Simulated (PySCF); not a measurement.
# BH3O3 (boric acid) at 6 levels

We compute a comparison of 6 runs (HF/STO-3G, HF/3-21G, B3LYP/6-31G, B3LYP/6-31G*, B3LYP/aug-cc-pVDZ, MP2/def2-SVPD) of BH3O3 (boric acid). Input form: a Python script.

Program for the calculation: PySCF 2.14.0.

### 1 The structure to begin with

BH3O3 has 7 atoms, charge 0, and is taken as a singlet. SMILES: `OB(O)O`. Geometry: relaxed at PBE0-D4/def2-TZVP. This is a higher conformer, about 20 kJ/mol above the lowest found by a separate search.

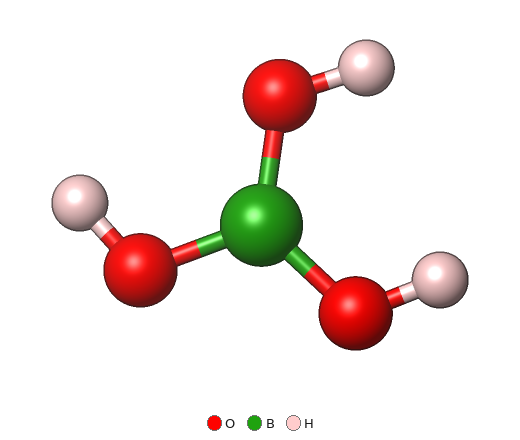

Viewed from a chosen angle; oxygen red, boron green, hydrogen pink.

### 2 Energy and forces at HF/STO-3G (run 1)

The input, geometry.xyz:

```xyz
7

O     -1.109700     0.802600     0.321900
B     -0.012200    -0.006800     0.228700
O      0.501200    -0.469300     1.400100
O      0.600700    -0.381300    -0.945400
H     -1.457400     1.118600    -0.511500
H      1.266800    -1.028200     1.254500
H      0.210500    -0.035700    -1.748300
```

The input, calc.py:

```python
import pyscf.grad
from pyscf import gto

mol = gto.Mole()
mol.atom = 'geometry.xyz'
mol.spin = 0
mol.basis = 'sto-3g'
mol.max_memory = 1860
mol.verbose = 4
mol.build()

calc0 = mol.RHF()
calc0.conv_tol = 1e-10
calc0.kernel()
if not calc0.converged:
    calc0 = calc0.newton().run(calc0.mo_coeff, calc0.mo_occ)

energy = calc0.e_tot
print('Final energy', energy)
grad = calc0.Gradients().kernel()
calc0.analyze()
```

The run is started by

```
OMP_NUM_THREADS=1 python calc.py
```

What it wrote:

```text
PySCF version 2.14.0

[... 59 lines left out ...]
converged SCF energy = -247.780399207227
[... 16 lines left out ...]
Nuclear Repulsion Energy =             116.229634529371808
[... 2 lines left out ...]
Two-electron Coulomb Energy =          241.105190083599382
[... 4 lines left out ...]
MO #2   energy= -20.2527064848495  occ= 2
[... 2 lines left out ...]
MO #5   energy= -1.31971645649625  occ= 2
[... 2 lines left out ...]
MO #8   energy= -0.693274877406023 occ= 2
[... 2 lines left out ...]
MO #11  energy= -0.5076562782057   occ= 2
[... 2 lines left out ...]
MO #14  energy= -0.390348907840456 occ= 2
[... 2 lines left out ...]
MO #17  energy= 0.399009796143133  occ= 0
MO #18  energy= 0.549003144414576  occ= 0
MO #19  energy= 0.608877227315563  occ= 0
MO #20  energy= 0.672787125415796  occ= 0
MO #21  energy= 0.744037896792162  occ= 0
MO #22  energy= 0.892866700329179  occ= 0
MO #23  energy= 0.999993688875848  occ= 0
 ** Mulliken pop on meta-lowdin orthogonal AOs  **
 ** Mulliken pop  **
pop of  0 O 1s            1.99988
pop of  0 O 2s            1.61281
pop of  0 O 2px           1.53523
pop of  0 O 2py           1.64263
pop of  0 O 2pz           1.44004
pop of  1 B 1s            1.99961
pop of  1 B 2s            0.79600
pop of  1 B 2px           0.64377
pop of  1 B 2py           0.59813
pop of  1 B 2pz           0.70292
pop of  2 O 1s            1.99988
pop of  2 O 2s            1.61791
pop of  2 O 2px           1.41733
pop of  2 O 2py           1.58482
pop of  2 O 2pz           1.60563
pop of  3 O 1s            1.99988
pop of  3 O 2s            1.61705
pop of  3 O 2px           1.70219
pop of  3 O 2py           1.75016
pop of  3 O 2pz           1.18011
pop of  4 H 1s            0.85508
pop of  5 H 1s            0.84322
pop of  6 H 1s            0.85573
 ** Mulliken atomic charges  **
charge of    0O =     -0.23059
charge of    1B =      0.25957
charge of    2O =     -0.22556
charge of    3O =     -0.24939
charge of    4H =      0.14492
charge of    5H =      0.15678
charge of    6H =      0.14427
Dipole moment(X, Y, Z, Debye):  0.02413,  0.16617, -2.66239
```

It took 1.8 s on 1 thread of Intel Xeon at 2.70GHz, shared host; peak memory 0.12 GiB.

### 3 Energy and forces at HF/3-21G (run 2)

The input, job.py:

```python
import pyscf.grad
from pyscf import gto

molecule = gto.M(
    atom=[
    ('O', (-1.109700, 0.802600, 0.321900)),
    ('B', (-0.012200, -0.006800, 0.228700)),
    ('O', (0.501200, -0.469300, 1.400100)),
    ('O', (0.600700, -0.381300, -0.945400)),
    ('H', (-1.457400, 1.118600, -0.511500)),
    ('H', (1.266800, -1.028200, 1.254500)),
    ('H', (0.210500, -0.035700, -1.748300)),
],
    basis='3-21g',
    max_memory=1860,
    verbose=3,
)

myscf = molecule.RHF()
myscf.conv_tol = 1e-10
myscf.kernel()
if not myscf.converged:
    myscf = myscf.newton().run(myscf.mo_coeff, myscf.mo_occ)

energy = myscf.e_tot
print(f'total energy: {energy:.8f} hartree')
grad = myscf.Gradients().kernel()
myscf.analyze()
```

The run is started by

```
OMP_NUM_THREADS=1 python job.py
```

What it wrote:

```text
converged SCF energy = -249.794213133844
total energy: -249.79421313 hartree
--------------- RHF gradients ---------------
         x                y                z
0 O     0.0060265484    -0.0051705313     0.0100246317
1 B     0.0001442362     0.0012309755    -0.0194115728
2 O    -0.0079612705     0.0061448612    -0.0033024102
3 O     0.0022687460    -0.0022031168     0.0074688683
4 H     0.0104758672    -0.0079220462     0.0019640670
5 H    -0.0069252147     0.0056781975    -0.0076565840
6 H    -0.0040289125     0.0022416600     0.0109129999
----------------------------------------------
**** MO energy ****
MO #1   energy= -20.4749536687377  occ= 2
MO #2   energy= -20.4643082975386  occ= 2
MO #3   energy= -20.4466497096126  occ= 2
MO #4   energy= -7.64296363568026  occ= 2
MO #5   energy= -1.40318389895729  occ= 2
MO #6   energy= -1.34880242999395  occ= 2
MO #7   energy= -1.3370728390042   occ= 2
MO #8   energy= -0.781845185857752 occ= 2
MO #9   energy= -0.749630554055334 occ= 2
MO #10  energy= -0.661631177010104 occ= 2
MO #11  energy= -0.608382099996093 occ= 2
MO #12  energy= -0.594641257056433 occ= 2
MO #13  energy= -0.52876019708946  occ= 2
MO #14  energy= -0.513289585415015 occ= 2
MO #15  energy= -0.500988084985334 occ= 2
MO #16  energy= -0.479072874286549 occ= 2
MO #17  energy= 0.218567086347327  occ= 0
MO #18  energy= 0.269203986989295  occ= 0
MO #19  energy= 0.303376806710572  occ= 0
MO #20  energy= 0.312090206367306  occ= 0
MO #21  energy= 0.401533480568017  occ= 0
MO #22  energy= 0.500396150729478  occ= 0
MO #23  energy= 0.531108755396778  occ= 0
MO #24  energy= 0.630257986581733  occ= 0
MO #25  energy= 0.852553012277069  occ= 0
MO #26  energy= 0.882084509625464  occ= 0
MO #27  energy= 0.996573300650256  occ= 0
MO #28  energy= 1.26250745532387   occ= 0
MO #29  energy= 1.29297970585326   occ= 0
MO #30  energy= 1.32769412146842   occ= 0
MO #31  energy= 1.770977928032     occ= 0
MO #32  energy= 1.80123547662442   occ= 0
MO #33  energy= 1.90927661474891   occ= 0
MO #34  energy= 1.92914201425593   occ= 0
MO #35  energy= 1.97239460331203   occ= 0
MO #36  energy= 2.00211946661626   occ= 0
MO #37  energy= 2.08372424215002   occ= 0
MO #38  energy= 2.15352860493912   occ= 0
MO #39  energy= 2.2356705262374    occ= 0
MO #40  energy= 3.39948365843112   occ= 0
MO #41  energy= 3.41446286385986   occ= 0
MO #42  energy= 3.49394145248539   occ= 0
 ** Mulliken atomic charges  **
charge of    0O =     -0.49994
charge of    1B =      0.61034
charge of    2O =     -0.50262
charge of    3O =     -0.52826
charge of    4H =      0.29929
charge of    5H =      0.31466
charge of    6H =      0.30651
Dipole moment(X, Y, Z, Debye):  0.02164,  0.25600, -3.93403
```

Wall time 1.5 s (1 thread of Intel Xeon at 2.70GHz, shared host); peak memory 0.12 GiB.

Runs 3 to 5 aren't shown in full; the table further down has their settings and results.

### 4 Energy and gradient at MP2/def2-SVPD (run 6)

The input, job.py:

```python
# OB(O)O
import pyscf.grad
from pyscf import gto, scf, mp

mol = gto.Mole()
mol.atom = [
    ('O', (-1.109700, 0.802600, 0.321900)),
    ('B', (-0.012200, -0.006800, 0.228700)),
    ('O', (0.501200, -0.469300, 1.400100)),
    ('O', (0.600700, -0.381300, -0.945400)),
    ('H', (-1.457400, 1.118600, -0.511500)),
    ('H', (1.266800, -1.028200, 1.254500)),
    ('H', (0.210500, -0.035700, -1.748300)),
]
mol.verbose = 4
mol.spin = 0
mol.max_memory = 1860
mol.basis = 'def2-svpd'
mol.build()

hf = scf.RHF(mol)
hf.conv_tol = 1e-10
hf.kernel()
if not hf.converged:
    hf = hf.newton().run(hf.mo_coeff, hf.mo_occ)

pt = mp.MP2(hf, frozen=4).run()
e_final = pt.e_tot
print('E = %.10f Eh' % e_final)
grad = pt.Gradients().kernel()
hf.analyze()
```

The run is started by

```
OMP_NUM_THREADS=1 python job.py
```

What it wrote:

```text
PySCF version 2.14.0

[... 92 lines left out ...]
MO #3   energy= -20.5626005833272  occ= 2
[... 10 lines left out ...]
MO #14  energy= -0.544374383828499 occ= 2
[... 10 lines left out ...]
MO #25  energy= 0.216771078834633  occ= 0
[... 10 lines left out ...]
MO #36  energy= 0.418046515983572  occ= 0
[... 10 lines left out ...]
MO #47  energy= 0.546321543753655  occ= 0
[... 10 lines left out ...]
MO #58  energy= 0.770578266732349  occ= 0
[... 10 lines left out ...]
MO #69  energy= 1.17810064819904   occ= 0
[... 10 lines left out ...]
MO #80  energy= 1.74912055298262   occ= 0
[... 10 lines left out ...]
MO #91  energy= 2.2335900749686    occ= 0
[... 10 lines left out ...]
MO #102 energy= 3.33334002917494   occ= 0
[... 10 lines left out ...]
MO #113 energy= 4.40936931709019   occ= 0
[... 84 lines left out ...]
pop of  3 O 3dxz          0.00265
pop of  3 O 3dx2-y2       0.00227
pop of  3 O 4dxy          0.00055
pop of  3 O 4dyz          0.00051
pop of  3 O 4dz^2         0.00123
pop of  3 O 4dxz          0.00055
pop of  3 O 4dx2-y2       0.00050
pop of  4 H 1s            0.63949
pop of  4 H 2s            0.01309
pop of  4 H 2px           0.00282
pop of  4 H 2py           0.00281
pop of  4 H 2pz           0.00220
pop of  4 H 3px           0.00074
pop of  4 H 3py           0.00055
pop of  4 H 3pz           0.00056
pop of  5 H 1s            0.62792
pop of  5 H 2s            0.01406
pop of  5 H 2px           0.00307
pop of  5 H 2py           0.00279
pop of  5 H 2pz           0.00169
pop of  5 H 3px           0.00044
pop of  5 H 3py           0.00044
pop of  5 H 3pz           0.00144
pop of  6 H 1s            0.63571
pop of  6 H 2s            0.01326
pop of  6 H 2px           0.00195
pop of  6 H 2py           0.00227
pop of  6 H 2pz           0.00341
pop of  6 H 3px           0.00071
pop of  6 H 3py           0.00053
pop of  6 H 3pz           0.00065
 ** Mulliken atomic charges  **
charge of    0O =     -0.57475
charge of    1B =      0.71815
charge of    2O =     -0.57553
charge of    3O =     -0.59527
charge of    4H =      0.33773
charge of    5H =      0.34816
charge of    6H =      0.34151
Dipole moment(X, Y, Z, Debye): -0.00408,  0.22433, -3.19983
```

Wall time 36 s (1 thread of Intel Xeon at 2.70GHz, shared host); peak memory 1.2 GiB.

### 5 Overview of the runs

```
run                               level  integration grid  frozen core orbitals  energy (Eh)  dipole moment (D) of the reference  HOMO energy (eV)  LUMO energy (eV)  wall time
  1                           HF/STO-3G                 –                     –  -247.780399                                2.67            -10.04             10.86      1.8 s
  2                            HF/3-21G                 –                     –  -249.794213                                3.94            -13.04              5.95      1.5 s
  3                         B3LYP/6-31G                 5                     –  -252.383293                                3.77             -8.45              0.66       22 s
  4  B3LYP/6-31G* (spherical functions)                 5                     –  -252.462128                                3.14             -8.31              1.10       26 s
  5                   B3LYP/aug-cc-pVDZ                 5                     –  -252.533807                                2.90             -8.97             -0.99       75 s
  6                       MP2/def2-SVPD                 –                     4  -251.687160                                3.21            -13.77              1.32       36 s
```

### 6 Results

```
                                          quantity          value
                               run 6: total energy  -251.68716 Eh
       run 6: dipole moment (Hartree–Fock density)         3.21 D
        run 6: HOMO energy (Hartree–Fock orbitals)      -13.77 eV
        run 6: LUMO energy (Hartree–Fock orbitals)        1.32 eV
      run 6: HOMO–LUMO gap (Hartree–Fock orbitals)       15.09 eV
run 6: correlation energy (4 core orbitals frozen)     -670.2 mEh
                   run 6: largest force on an atom     0.402 eV/Å
```

What this shows: Over runs 1, 2, 3, 4, 5 the dipole moment (its size) runs from 2.67 D (HF/STO-3G) to 3.94 D (HF/3-21G). Over runs 1, 2, 3, 4, 5 the HOMO–LUMO gap runs from 7.98 eV (B3LYP/aug-cc-pVDZ) to 20.89 eV (HF/STO-3G). The two ends differ in method and basis. In run 1 the basis is minimal, so the values are rough. All runs together took 2.7 min, the longest 75 s.
